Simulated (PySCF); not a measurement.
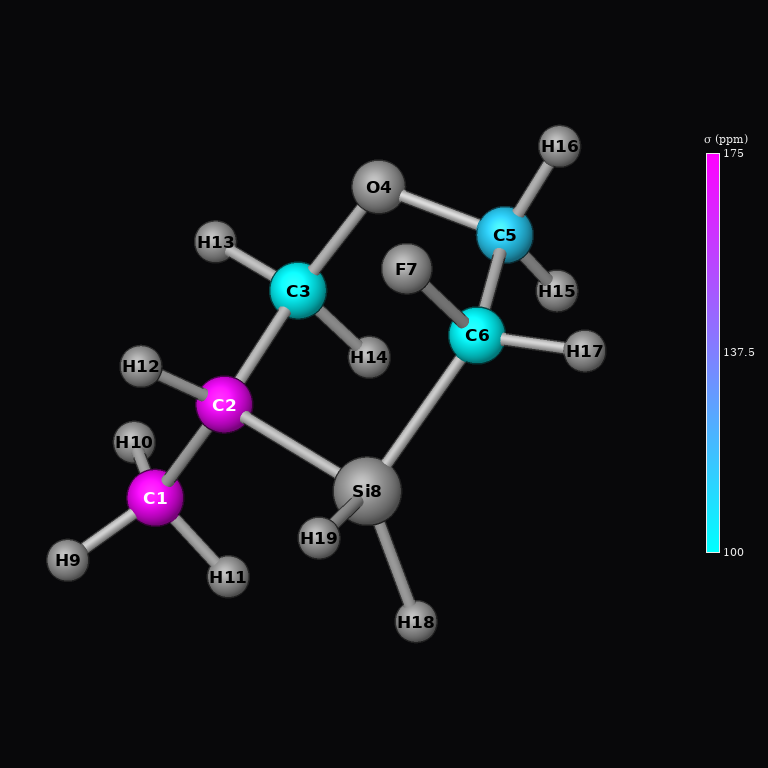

Atoms are coloured by their isotropic NMR shieldings (C only, the others grey). Geometry: a frame of a GFN2-xTB molecular-dynamics simulation, not a minimum. Method: GIAO PBE0/pcSseg-1 NMR shielding, non-relativistic, gas phase (PySCF 2.14.0).

List the isotropic NMR shieldings of the C atoms.

| atom | σ (ppm) |
| --- | --- |
| C1 | 173.3 |
| C2 | 172.4 |
| C3 | 101.4 |
| C5 | 112.9 |
| C6 | 101.0 |

Run time: the PBE0/pcSseg-1 NMR shielding run behind this (19 atoms in its input) took 73 s (wall time) on one thread (processor not recorded).
